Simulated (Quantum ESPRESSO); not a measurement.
# antimonene, 1 layer: a series in the field along the normal, part 3 of 4

Aim: how the results for antimonene, 1 layer change with the field along the normal.

Quantum ESPRESSO 7.5; plane-wave DFT, PBE, PseudoDojo fully relativistic norm-conserving pseudopotentials.

So far. Step 2 (Relaxing cell and ions of the reference):  The last row is no step: it is a fresh SCF in the final cell with a new plane-wave basis, +1 meV from the row before.

**5. Bands along a path, 0 V/Å**

Bands along a path place the edges.

The input, m0.bands.in:

```
&control
  prefix = 'm0.bands'
  outdir = './out'
  pseudo_dir = './pseudo'
  calculation = 'bands'
  tefield = .true.
  dipfield = .true.
/
&system
  ibrav = 0
  nat = 2
  ntyp = 1
  ecutwfc = 72
  ecutrho = 288
  occupations = 'smearing'
  smearing = 'fd'
  degauss = 0.002
  edir = 3
  emaxpos = 0.97
  eopreg = 0.04
  eamp = 0.0
  noncolin = .true.
  lspinorb = .true.
  nbnd = 36
/
&electrons
  conv_thr = 1e-07
  mixing_beta = 0.4
  electron_maxstep = 120
  mixing_mode = 'local-TF'
/
ATOMIC_SPECIES
  Sb  121.7600  Sb.dojo-fr-pbe-0.4-standard.upf
CELL_PARAMETERS angstrom
  4.06394575000000 0.00000000000000 0.00000000000000
  -2.03197287500000 3.51948025900000 0.00000000000000
  0.00000000000000 0.00000000000000 18.65000000000000
ATOMIC_POSITIONS crystal
  Sb  0.666666666700 0.333333333300 0.455657859000
  Sb  0.333333333300 0.666666666700 0.544342141000
K_POINTS crystal_b
4
  0.0000000000 0.0000000000 0.0000000000 10
  0.5000000000 0.0000000000 0.0000000000 10
  0.3333333333 0.3333333333 0.0000000000 10
  0.0000000000 0.0000000000 0.0000000000 1
```

Started as:

```bash
$ cp -r out/m0.scf.save out/m0.bands.save
$ cp out/m0.scf.xml out/m0.bands.xml
$ OMP_NUM_THREADS=1 mpirun -n 4 pw.x -nk 4 -in m0.bands.in > m0.bands.out
```

The program printed:

```text
[banner, memory and clock lines left out]
Program PWSCF v.7.5 starts

          URL

     Presently no symmetry can be used with electric field

     Atomic positions and unit cell read from directory:
     ./out/m0.bands.save/

     G-vector sticks info

     bravais-lattice index     =            0
     lattice parameter (alat)  =       7.6797  a.u.
     unit-cell volume          =    1800.1217 (a.u.)^3
     number of atoms/cell      =            2
     number of atomic types    =            1
     number of electrons       =        30.00
     number of Kohn-Sham states=           36
     kinetic-energy cutoff     =      72.0000  Ry
     charge density cutoff     =     288.0000  Ry
     Exchange-correlation= PBE
                           (   1   4   3   4   0   0   0)
     Non magnetic calculation with spin-orbit

     celldm(1)=   7.679744  celldm(2)=   0.000000  celldm(3)=   0.000000
     celldm(4)=   0.000000  celldm(5)=   0.000000  celldm(6)=   0.000000

     crystal axes: (cart. coord. in units of alat)
               a(1) = (   1.000000   0.000000   0.000000 )
               a(2) = (  -0.500000   0.866025   0.000000 )
               a(3) = (   0.000000   0.000000   4.589136 )

     reciprocal axes: (cart. coord. in units 2 pi/alat)
               b(1) = (  1.000000  0.577350 -0.000000 )
               b(2) = (  0.000000  1.154701  0.000000 )
               b(3) = (  0.000000 -0.000000  0.217906 )

     PseudoPot. # 1 for Sb read from file:
     ./pseudo/Sb.dojo-fr-pbe-0.4-standard.upf
     Pseudo is Norm-conserving + core correction, Zval = 15.0
     Generated using ONCVPSP code by D. R. Hamann
     Using radial grid of 1468 points, 10 beta functions with:
                l(1) =   0
                l(2) =   0
                l(3) =   1
                l(4) =   1
                l(5) =   1
                l(6) =   1
                l(7) =   2
                l(8) =   2
                l(9) =   2
               l(10) =   2

     atomic species   valence    mass     pseudopotential
     Sb               15.00   121.76000     Sb( 1.00)

     No symmetry found

   Cartesian axes

     site n.     atom                  positions (alat units)
         1        Sb     tau(   1) = (   0.5000000   0.2886751   2.0910759  )
         2        Sb     tau(   2) = (  -0.0000000   0.5773503   2.4980601  )

     number of k points=    31  Fermi-Dirac smearing, width (Ry)=  0.0020
                       cart. coord. in units 2pi/alat
        k(    1) = (   0.0000000   0.0000000   0.0000000), wk =   0.0322581
        k(    2) = (   0.0500000   0.0288675   0.0000000), wk =   0.0322581
        k(    3) = (   0.1000000   0.0577350   0.0000000), wk =   0.0322581
        k(    4) = (   0.1500000   0.0866025   0.0000000), wk =   0.0322581
        k(    5) = (   0.2000000   0.1154701   0.0000000), wk =   0.0322581
        k(    6) = (   0.2500000   0.1443376   0.0000000), wk =   0.0322581
        k(    7) = (   0.3000000   0.1732051   0.0000000), wk =   0.0322581
        k(    8) = (   0.3500000   0.2020726   0.0000000), wk =   0.0322581
        k(    9) = (   0.4000000   0.2309401   0.0000000), wk =   0.0322581
        k(   10) = (   0.4500000   0.2598076   0.0000000), wk =   0.0322581
        k(   11) = (   0.5000000   0.2886751   0.0000000), wk =   0.0322581
        k(   12) = (   0.4833333   0.3175426   0.0000000), wk =   0.0322581
        k(   13) = (   0.4666667   0.3464102   0.0000000), wk =   0.0322581
        k(   14) = (   0.4500000   0.3752777   0.0000000), wk =   0.0322581
        k(   15) = (   0.4333333   0.4041452   0.0000000), wk =   0.0322581
        k(   16) = (   0.4166667   0.4330127   0.0000000), wk =   0.0322581
        k(   17) = (   0.4000000   0.4618802   0.0000000), wk =   0.0322581
        k(   18) = (   0.3833333   0.4907477   0.0000000), wk =   0.0322581
        k(   19) = (   0.3666667   0.5196152   0.0000000), wk =   0.0322581
        k(   20) = (   0.3500000   0.5484828   0.0000000), wk =   0.0322581
        k(   21) = (   0.3333333   0.5773503   0.0000000), wk =   0.0322581
        k(   22) = (   0.3000000   0.5196152   0.0000000), wk =   0.0322581
        k(   23) = (   0.2666667   0.4618802   0.0000000), wk =   0.0322581
        k(   24) = (   0.2333333   0.4041452   0.0000000), wk =   0.0322581
        k(   25) = (   0.2000000   0.3464102   0.0000000), wk =   0.0322581
        k(   26) = (   0.1666667   0.2886751   0.0000000), wk =   0.0322581
        k(   27) = (   0.1333333   0.2309401   0.0000000), wk =   0.0322581
        k(   28) = (   0.1000000   0.1732051   0.0000000), wk =   0.0322581
        k(   29) = (   0.0666667   0.1154701   0.0000000), wk =   0.0322581
        k(   30) = (   0.0333333   0.0577350   0.0000000), wk =   0.0322581
        k(   31) = (   0.0000000   0.0000000   0.0000000), wk =   0.0322581

     Dense  grid:   148541 G-vectors     FFT dimensions: (  45,  45, 192)

     The potential is recalculated from file :
     ./out/m0.bands.save/charge-density

     Adding external electric field

     Computed dipole along edir(3) :
        Dipole                0.0000 Ry au,          0.0000 Debye
        Dipole field          0.0000 Ry au,

        Potential amp.       -0.0000 Ry
        Total length         33.8337 bohr

     Starting wfcs are   36 randomized atomic wfcs

     Band Structure Calculation
     Davidson diagonalization with overlap

     ethr =  3.33E-10,  avg # of iterations = 24.6

     End of band structure calculation

          k = 0.0000 0.0000 0.0000 ( 18581 PWs)   bands (ev):

   -30.6907 -30.6907 -30.6534 -30.6534 -30.6492 -30.6492 -30.6095 -30.6095
   -29.4705 -29.4705 -29.4613 -29.4613 -29.4528 -29.4528 -29.3405 -29.3405
   -29.3393 -29.3393 -29.3300 -29.3300 -12.8777 -12.8777  -7.8458  -7.8458
    -2.3499  -2.3499  -1.5028  -1.5028  -1.0896  -1.0896   0.2179   0.2179
     1.1982   1.1982   1.6657   1.6657

          k = 0.0500 0.0289 0.0000 ( 18624 PWs)   bands (ev):

   -30.6906 -30.6906 -30.6549 -30.6549 -30.6476 -30.6476 -30.6096 -30.6096
   -29.4708 -29.4708 -29.4610 -29.4610 -29.4519 -29.4519 -29.3422 -29.3422
   -29.3390 -29.3390 -29.3299 -29.3299 -12.8500 -12.8500  -7.8413  -7.8413
    -2.3684  -2.3684  -1.6899  -1.6899  -1.2865  -1.2865   0.4796   0.4796
     1.2234   1.2234   1.6534   1.6534

          k = 0.1000 0.0577 0.0000 ( 18608 PWs)   bands (ev):

   -30.6898 -30.6898 -30.6571 -30.6571 -30.6446 -30.6446 -30.6097 -30.6097
   -29.4712 -29.4712 -29.4597 -29.4597 -29.4494 -29.4494 -29.3453 -29.3453
   -29.3401 -29.3401 -29.3294 -29.3294 -12.7672 -12.7672  -7.8322  -7.8322
    -2.5577  -2.5577  -2.0644  -2.0644  -1.5236  -1.5236   0.6588   0.6588
     1.4137   1.4137   1.7319   1.7319

[...]
k = 0.4833 0.3175 0.0000 ( 18550 PWs)   bands (ev):

   -30.6817 -30.6817 -30.6644 -30.6644 -30.6239 -30.6239 -30.6136 -30.6136
   -29.4687 -29.4687 -29.4428 -29.4428 -29.4087 -29.4087 -29.3940 -29.3940
   -29.3594 -29.3594 -29.3271 -29.3271 -10.8608 -10.8608  -9.2671  -9.2671
    -4.5174  -4.5174  -3.2592  -3.2592  -2.8241  -2.8241   0.2658   0.2658
     0.8912   0.8912   2.0734   2.0734

          k = 0.4667 0.3464 0.0000 ( 18562 PWs)   bands (ev):

   -30.6817 -30.6817 -30.6643 -30.6643 -30.6241 -30.6241 -30.6134 -30.6134
   -29.4686 -29.4686 -29.4425 -29.4425 -29.4097 -29.4097 -29.3928 -29.3928
   -29.3600 -29.3600 -29.3273 -29.3273 -10.8325 -10.8325  -9.2787  -9.2787
    -4.5241  -4.5241  -3.3308  -3.3308  -2.8851  -2.8851   0.4724   0.4724
     0.8693   0.8693   1.9847   1.9847

          k = 0.4500 0.3753 0.0000 ( 18580 PWs)   bands (ev):

   -30.6818 -30.6818 -30.6640 -30.6640 -30.6244 -30.6244 -30.6131 -30.6131
   -29.4685 -29.4685 -29.4419 -29.4419 -29.4111 -29.4111 -29.3911 -29.3911
   -29.3609 -29.3609 -29.3276 -29.3276 -10.7853 -10.7853  -9.2997  -9.2997
    -4.5443  -4.5443  -3.4482  -3.4482  -2.9337  -2.9337   0.6768   0.6768
     0.9049   0.9049   1.8834   1.8834

          k = 0.4333 0.4041 0.0000 ( 18562 PWs)   bands (ev):

   -30.6818 -30.6818 -30.6637 -30.6637 -30.6247 -30.6247 -30.6128 -30.6128
   -29.4682 -29.4682 -29.4410 -29.4410 -29.4126 -29.4126 -29.3891 -29.3891
   -29.3621 -29.3621 -29.3280 -29.3280 -10.7195 -10.7195  -9.3327  -9.3327
    -4.5909  -4.5909  -3.5706  -3.5706  -2.9620  -2.9620   0.6256   0.6256
     1.1897   1.1897   1.8119   1.8119

          k = 0.4167 0.4330 0.0000 ( 18566 PWs)   bands (ev):

   -30.6818 -30.6818 -30.6633 -30.6633 -30.6250 -30.6250 -30.6124 -30.6124
   -29.4681 -29.4681 -29.4400 -29.4400 -29.4141 -29.4141 -29.3870 -29.3870
   -29.3635 -29.3635 -29.3284 -29.3284 -10.6354 -10.6354  -9.3811  -9.3811
    -4.6736  -4.6736  -3.6518  -3.6518  -2.9827  -2.9827   0.4823   0.4823
     1.5086   1.5086   1.8004   1.8005

          k = 0.4000 0.4619 0.0000 ( 18524 PWs)   bands (ev):

   -30.6817 -30.6817 -30.6629 -30.6629 -30.6253 -30.6252 -30.6120 -30.6120
   -29.4678 -29.4678 -29.4388 -29.4388 -29.4155 -29.4155 -29.3849 -29.3849
   -29.3652 -29.3652 -29.3288 -29.3288 -10.5332 -10.5332  -9.4485  -9.4485
    -4.7849  -4.7849  -3.6732  -3.6732  -3.0082  -3.0082   0.3164   0.3164
     1.7142   1.7142   1.9036   1.9036

          k = 0.3833 0.4907 0.0000 ( 18500 PWs)   bands (ev):

   -30.6817 -30.6817 -30.6626 -30.6626 -30.6254 -30.6254 -30.6117 -30.6117
   -29.4675 -29.4675 -29.4376 -29.4376 -29.4168 -29.4168 -29.3828 -29.3828
   -29.3671 -29.3670 -29.3291 -29.3291 -10.4136 -10.4136  -9.5383  -9.5383
    -4.9016  -4.9016  -3.6422  -3.6422  -3.0480  -3.0480   0.1594   0.1594
     1.8006   1.8006   2.0775   2.0775

          k = 0.3667 0.5196 0.0000 ( 18514 PWs)   bands (ev):

   -30.6817 -30.6817 -30.6623 -30.6623 -30.6256 -30.6256 -30.6116 -30.6115
   -29.4674 -29.4674 -29.4366 -29.4366 -29.4178 -29.4178 -29.3810 -29.3810
   -29.3689 -29.3689 -29.3294 -29.3294 -10.2772 -10.2772  -9.6527  -9.6527
    -5.0000  -5.0000  -3.5742  -3.5742  -3.1081  -3.1081   0.0341   0.0341
     1.8805   1.8805   2.1823   2.1823

          k = 0.3500 0.5485 0.0000 ( 18498 PWs)   bands (ev):

   -30.6817 -30.6817 -30.6621 -30.6621 -30.6257 -30.6257 -30.6114 -30.6114
   -29.4672 -29.4672 -29.4359 -29.4358 -29.4184 -29.4184 -29.3796 -29.3796
   -29.3703 -29.3703 -29.3296 -29.3296 -10.1251 -10.1251  -9.7921  -9.7921
    -5.0642  -5.0642  -3.4860  -3.4860  -3.1871  -3.1871  -0.0451  -0.0451
     1.9645   1.9645   2.2022   2.2022

          k = 0.3333 0.5774 0.0000 ( 18534 PWs)   bands (ev):

   -30.6818 -30.6818 -30.6622 -30.6622 -30.6257 -30.6257 -30.6114 -30.6114
   -29.4673 -29.4673 -29.4357 -29.4357 -29.4186 -29.4186 -29.3792 -29.3792
   -29.3710 -29.3709 -29.3297 -29.3297  -9.9741  -9.9741  -9.9391  -9.9391
    -5.0864  -5.0864  -3.4248  -3.4248  -3.2448  -3.2448  -0.0718  -0.0718
     2.0170   2.0170   2.1812   2.1812

          k = 0.3000 0.5196 0.0000 ( 18518 PWs)   bands (ev):

   -30.6818 -30.6818 -30.6623 -30.6623 -30.6257 -30.6257 -30.6115 -30.6115
   -29.4674 -29.4674 -29.4367 -29.4366 -29.4183 -29.4183 -29.3802 -29.3802
   -29.3692 -29.3691 -29.3294 -29.3294 -10.3414 -10.3414  -9.5824  -9.5824
    -4.9986  -4.9986  -3.6397  -3.6397  -3.0375  -3.0375   0.0272   0.0272
     1.7866   1.7866   2.3159   2.3159

          k = 0.2667 0.4619 0.0000 ( 18524 PWs)   bands (ev):

   -30.6820 -30.6820 -30.6628 -30.6628 -30.6261 -30.6261 -30.6116 -30.6116
   -29.4680 -29.4680 -29.4392 -29.4392 -29.4189 -29.4189 -29.3800 -29.3800
   -29.3659 -29.3658 -29.3288 -29.3288 -10.7693 -10.7693  -9.1724  -9.1724
    -4.7522  -4.7522  -3.9357  -3.9357  -2.7341  -2.7341   0.2870   0.2870
     1.4141   1.4141   2.4599   2.4599

          k = 0.2333 0.4041 0.0000 ( 18540 PWs)   bands (ev):

   -30.6825 -30.6825 -30.6633 -30.6632 -30.6273 -30.6273 -30.6115 -30.6115
   -29.4689 -29.4689 -29.4425 -29.4425 -29.4219 -29.4219 -29.3765 -29.3765
   -29.3622 -29.3622 -29.3281 -29.3281 -11.2036 -11.2036  -8.7546  -8.7546
    -4.4010  -4.4010  -4.1475  -4.1475  -2.4365  -2.4365   0.6399   0.6399
     1.0706   1.0706   2.5019   2.5019

          k = 0.2000 0.3464 0.0000 ( 18562 PWs)   bands (ev):

   -30.6834 -30.6834 -30.6634 -30.6633 -30.6295 -30.6295 -30.6112 -30.6112
   -29.4700 -29.4700 -29.4461 -29.4461 -29.4269 -29.4269 -29.3706 -29.3706
   -29.3582 -29.3582 -29.3275 -29.3275 -11.6152 -11.6152  -8.3733  -8.3733
    -4.3123  -4.3123  -3.8622  -3.8622  -2.1932  -2.1932   0.7982   0.7982
     1.0355   1.0355   2.4537   2.4537

          k = 0.1667 0.2887 0.0000 ( 18605 PWs)   bands (ev):

   -30.6848 -30.6848 -30.6629 -30.6629 -30.6326 -30.6326 -30.6107 -30.6107
   -29.4710 -29.4710 -29.4499 -29.4499 -29.4327 -29.4327 -29.3636 -29.3636
   -29.3539 -29.3539 -29.3274 -29.3274 -11.9843 -11.9843  -8.0808  -8.0808
    -4.2013  -4.2013  -3.3323  -3.3323  -2.0432  -2.0432   0.6880   0.6880
     1.3011   1.3011   2.4097   2.4097

          k = 0.1333 0.2309 0.0000 ( 18605 PWs)   bands (ev):

   -30.6864 -30.6864 -30.6618 -30.6617 -30.6361 -30.6361 -30.6103 -30.6103
   -29.4716 -29.4716 -29.4535 -29.4535 -29.4385 -29.4385 -29.3569 -29.3569
   -29.3492 -29.3492 -29.3276 -29.3276 -12.2982 -12.2982  -7.9082  -7.9082
    -3.8603  -3.8603  -2.7803  -2.7803  -1.9835  -1.9835   0.6942   0.6942
     1.3739   1.3739   2.3967   2.3967

          k = 0.1000 0.1732 0.0000 ( 18593 PWs)   bands (ev):

   -30.6880 -30.6880 -30.6600 -30.6600 -30.6398 -30.6398 -30.6099 -30.6099
   -29.4717 -29.4717 -29.4567 -29.4567 -29.4439 -29.4439 -29.3511 -29.3511
   -29.3446 -29.3446 -29.3282 -29.3282 -12.5487 -12.5487  -7.8394  -7.8394
    -3.3147  -3.3147  -2.3179  -2.3179  -1.9188  -1.9188   0.7748   0.7748
     1.3131   1.3131   2.2432   2.2432

          k = 0.0667 0.1155 0.0000 ( 18589 PWs)   bands (ev):

   -30.6895 -30.6895 -30.6577 -30.6577 -30.6436 -30.6436 -30.6097 -30.6097
   -29.4713 -29.4713 -29.4592 -29.4592 -29.4484 -29.4484 -29.3463 -29.3463
   -29.3408 -29.3408 -29.3291 -29.3291 -12.7305 -12.7305  -7.8301  -7.8301
    -2.6859  -2.6859  -2.1183  -2.1183  -1.6441  -1.6441   0.8144   0.8144
     1.2475   1.2475   1.8922   1.8922

          k = 0.0333 0.0577 0.0000 ( 18613 PWs)   bands (ev):

   -30.6905 -30.6905 -30.6552 -30.6552 -30.6471 -30.6471 -30.6096 -30.6096
   -29.4708 -29.4708 -29.4608 -29.4608 -29.4516 -29.4516 -29.3426 -29.3426
   -29.3391 -29.3391 -29.3298 -29.3298 -12.8408 -12.8408  -7.8400  -7.8400
    -2.3779  -2.3779  -1.7489  -1.7489  -1.3299  -1.3299   0.5431   0.5431
     1.2243   1.2243   1.6597   1.6597

          k = 0.0000 0.0000 0.0000 ( 18581 PWs)   bands (ev):

   -30.6907 -30.6907 -30.6534 -30.6534 -30.6492 -30.6492 -30.6095 -30.6095
   -29.4705 -29.4705 -29.4613 -29.4613 -29.4528 -29.4528 -29.3405 -29.3405
   -29.3393 -29.3393 -29.3300 -29.3300 -12.8777 -12.8777  -7.8458  -7.8458
    -2.3499  -2.3499  -1.5028  -1.5028  -1.0896  -1.0896   0.2179   0.2179
     1.1982   1.1982   1.6657   1.6657

     XML data file, pseudopotentials, collected wavefunctions

                                        0.00s GPU  (     233 calls)
```

The job ended after 99 s (4 MPI ranks of Intel Xeon 6975P-C (Granite Rapids), shared host; peak memory 0.99 GiB).

Read from the output:

| Property | Result |
| --- | --- |
| valence top, on the run's zero | -1.090 eV |
| conduction bottom, on the run's zero | -0.2259 eV |
| gap by band count | 0.8637 eV |

Band numbers count within the set of bands kept for display. Electronic bands along the path, in eV, zero at the highest filled level of the SCF mesh; v1 is the highest filled band, c1 the lowest empty one:

| point | v4 | v3 | v2 | v1 | c1 | c2 | c3 | c4 |
| --- | --- | --- | --- | --- | --- | --- | --- | --- |
| Γ | -0.41 | -0.41 | 0.00 | 0.00 | 1.31 | 1.31 | 2.29 | 2.29 |
| M | -2.15 | -2.15 | -1.71 | -1.71 | 1.28 | 1.28 | 1.99 | 1.99 |
| K | -2.34 | -2.34 | -2.16 | -2.16 | 1.02 | 1.02 | 3.11 | 3.11 |
| Γ | -0.41 | -0.41 | 0.00 | 0.00 | 1.31 | 1.31 | 2.29 | 2.29 |

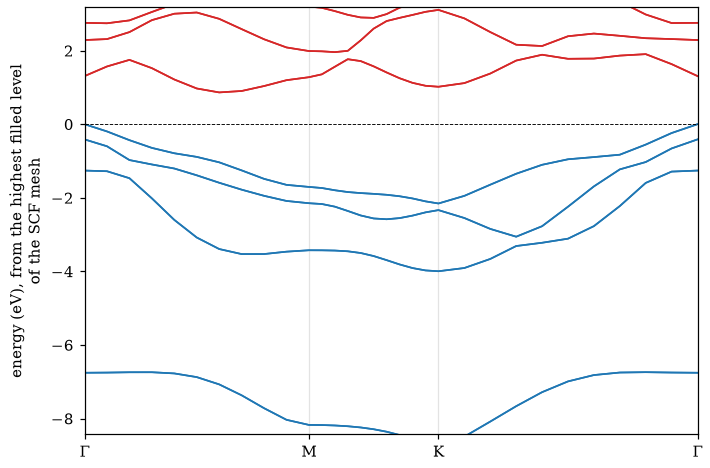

Electronic bands along the path; lines of filled and empty bands in two colours.

Along this path the valence top lies at Γ and the conduction bottom between Γ and M.

**6. Ground state, 0.1 V/Å**

The input, m1.scf.in:

```
&control
  prefix = 'm1.scf'
  outdir = './out'
  pseudo_dir = './pseudo'
  calculation = 'scf'
  tprnfor = .true.
  tefield = .true.
  dipfield = .true.
/
&system
  ibrav = 0
  nat = 2
  ntyp = 1
  ecutwfc = 72
  ecutrho = 288
  occupations = 'smearing'
  smearing = 'fd'
  degauss = 0.002
  edir = 3
  emaxpos = 0.97
  eopreg = 0.04
  eamp = 0.00194469
  noncolin = .true.
  lspinorb = .true.
  nbnd = 36
/
&electrons
  conv_thr = 1e-09
  mixing_beta = 0.4
  electron_maxstep = 120
  mixing_mode = 'plain'
  startingpot = 'file'
/
ATOMIC_SPECIES
  Sb  121.7600  Sb.dojo-fr-pbe-0.4-standard.upf
CELL_PARAMETERS angstrom
  4.06394575000000 0.00000000000000 0.00000000000000
  -2.03197287500000 3.51948025900000 0.00000000000000
  0.00000000000000 0.00000000000000 18.65000000000000
ATOMIC_POSITIONS crystal
  Sb  0.666666666700 0.333333333300 0.455657859000
  Sb  0.333333333300 0.666666666700 0.544342141000
K_POINTS automatic
  6 6 1 0 0 0
```

Started as:

```bash
$ cp -r out/m0.scf.save out/m1.scf.save
$ OMP_NUM_THREADS=1 mpirun -n 4 pw.x -nk 2 -in m1.scf.in > m1.scf.out
```

The program printed:

```text
[banner, memory and clock lines left out]
Program PWSCF v.7.5 starts
[...]
number of electrons       =        30.00
     number of Kohn-Sham states=           36
     kinetic-energy cutoff     =      72.0000  Ry
     charge density cutoff     =     288.0000  Ry
[...]
number of k points=    20  Fermi-Dirac smearing, width (Ry)=  0.0020
[...]
Dense  grid:   148541 G-vectors     FFT dimensions: (  45,  45, 192)
     The initial density is read from file :
[...]
Starting wfcs are   36 randomized atomic wfcs
[...]
estimated scf accuracy    <       0.00801914 Ry
[...]
estimated scf accuracy    <       0.05447343 Ry
[...]
estimated scf accuracy    <       0.00001865 Ry
[...]
estimated scf accuracy    <       0.00000869 Ry
[...]
estimated scf accuracy    <       0.00000143 Ry
[...]
estimated scf accuracy    <       0.00000029 Ry
[...]
estimated scf accuracy    <          9.0E-09 Ry
[...]
estimated scf accuracy    <          4.0E-09 Ry
[...]
Computed dipole along edir(3) :
        Dipole                0.0681 Ry au,          0.1731 Debye
        Dipole field          0.0005 Ry au,
        E field amplitude [Ha a.u.]:  1.9447E-03
        Potential amp.        0.0994 Ry
        Total length         33.8337 bohr
[...]
the Fermi energy is    -0.6629 ev
!    total energy              =    -363.68150226 Ry
     estimated scf accuracy    <          2.0E-10 Ry
     smearing contrib. (-TS)   =      -0.00000000 Ry
     internal energy E=F+TS    =    -363.68150226 Ry
[...]
one-electron contribution =   -1027.81477296 Ry
     hartree contribution      =     517.43617094 Ry
     xc contribution           =     -90.82505856 Ry
     ewald contribution        =     237.52239079 Ry
     electric field correction =      -0.00023247 Ry
     convergence has been achieved in   9 iterations
[...]
Total force =     0.002389     Total SCF correction =     0.000129
[...]
```

It took 1.9 min on 4 MPI ranks; peak memory 1.3 GiB.

Read from the output:

```
free energy                          : -4948.1389 eV
Fermi energy                         : -0.6629 eV
dipole along the normal              : 0.03604 e·Å
valence top, on the run's zero       : -1.076 eV
conduction bottom, on the run's zero : -0.2021 eV
gap by band count                    : 0.8741 eV
```

[end of part 3 of 4]

[Logs are printed without paths, hosts, clocks, repeated set-up lines and the standing remarks that a program may print on its own settings, such as how far it seeks lower states.]

[Hosts, paths, dates, database ids (printed as entryN), source tags and the programs' standing remarks are cut or masked in the printed files.]

[Maps of the electrostatic potential energy from the unnamed code leave out the sawtooth potential of an applied field or a dipole correction, so their vacuum need not be flat; planar profiles and work functions include it.]
